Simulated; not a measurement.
```sh
dft run in.yaml --threads 2 --pin off --events-out ev --progress --plain --max-ram 4352MiB
```

```yaml
crystal:
  periodic: [false, false, false]
  atoms:
    - {symbol: O, position_ang: [-0.730822, -0.994559, -0.497753]}
    - {symbol: Al, position_ang: [0.259458, 0.915303, -0.733216]}
    - {symbol: Te, position_ang: [1.051480, 0.392911, 1.855217]}
    - {symbol: H, position_ang: [-1.572501, -1.213087, -0.913106]}
    - {symbol: H, position_ang: [-0.787687, -1.137454, 0.463880]}
    - {symbol: H, position_ang: [1.751632, -0.986224, 1.245325]}
basis:
  gaussian: {orbitals: def2-TZVPP}
hamiltonian: {xc: pbe0, dispersion: d4}
output: {orbitals: {seedname: orbitals}}
```

What structure does this define?

The molecule is AlH₃OTe. The point group is C1. Coordination: 1 O trigonal pyramidal; 1 Al bent; 1 Te bent.

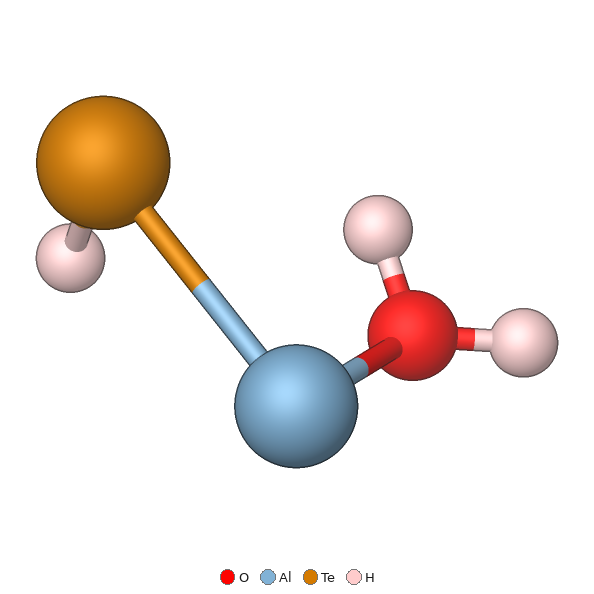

Cost: the PBE0-D4/def2-TZVPP run behind this (6 atoms in its input) took 2.6 s (wall time) on 2 threads of Arm Neoverse V2. The host was shared, and the program was a development build.
